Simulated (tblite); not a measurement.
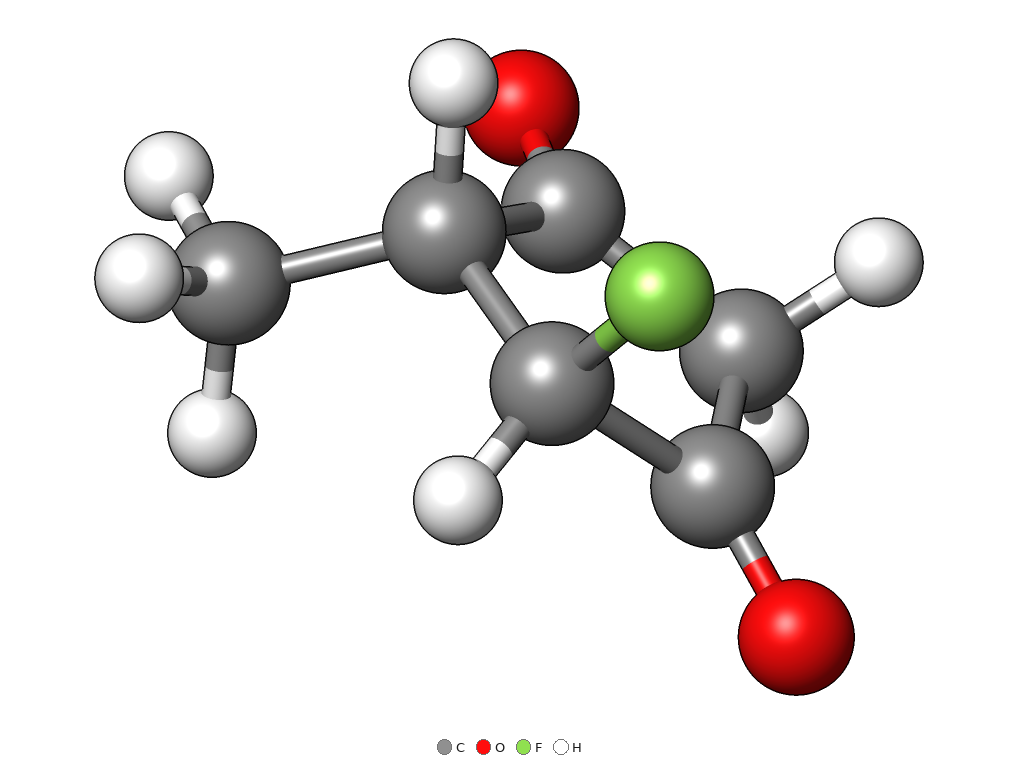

Figure made from data computed with tblite.

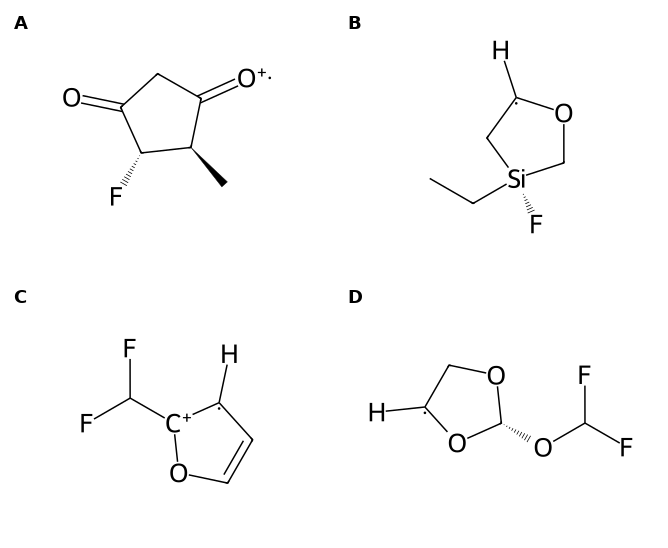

Question: Which structural formula matches the 3D model?

Answer: A, `C[C@@H]1C(=[O+])CC(=O)[C@H]1F`.

Cost: 4 timed runs behind this (inputs of 12 to 18 atoms) needed 0.37 to 1.1 s of wall time each, on one thread of AMD EPYC or Intel Xeon at 2.7 GHz. The hosts were shared with other jobs.
